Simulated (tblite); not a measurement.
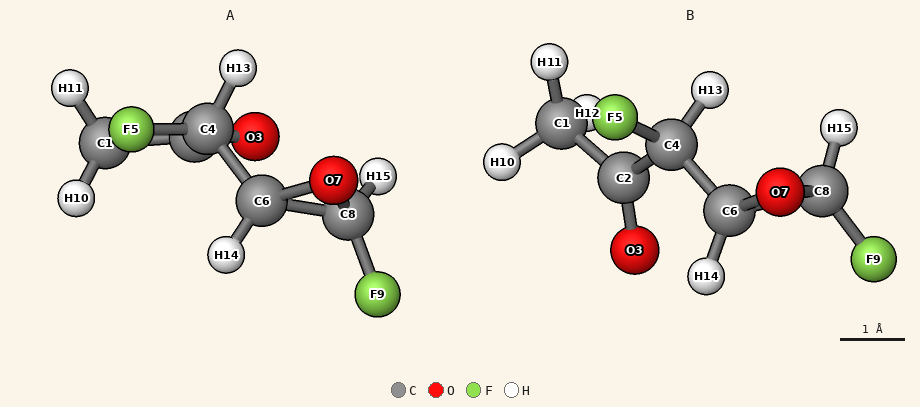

Two geometries of C$_{5}$H$_{6}$F$_{2}$O$_{2}$, drawn at one scale. One is the start of a relaxation, the other its converged end. The picture is a ball-and-stick view, seen at a tilt.

The calculation used tblite, GFN2-xTB geometry optimisation, gas phase. 

**Which one is relaxed?**

Structure A is the relaxed one. The atom that moves furthest after the best rigid fit is O3 (2.27 Å). Largest moves by element: O 2.27 Å, H 0.98 Å, C 0.85 Å, F 0.80 Å. Near-neighbour distances that change, for instance: C6–C8 1.507 → 1.462 Å, C2–C4 1.496 → 1.539 Å, C1–H10 1.128 → 1.089 Å, O7–C8 1.402 → 1.368 Å. Among the angles between lasting bonds that change: F9–C8–H15 119.3° → 111.1°, C6–C8–H15 116.6° → 123.7°, C4–C6–C8 115.1° → 121.8°. Among other motions, torsion angles change about C1–C2 by about 65°, C2–C4 by about 55°, C4–C6 by about 55°. Over 164 geometry steps the energy falls by 0.606 eV.

Timing: the GFN2-xTB geometry optimisation behind this (15 atoms in its input) took 1.6 s of wall time on one thread of Arm Neoverse N1, with a peak memory of 0.18 GiB. The host was shared with other jobs, which can slow a run.
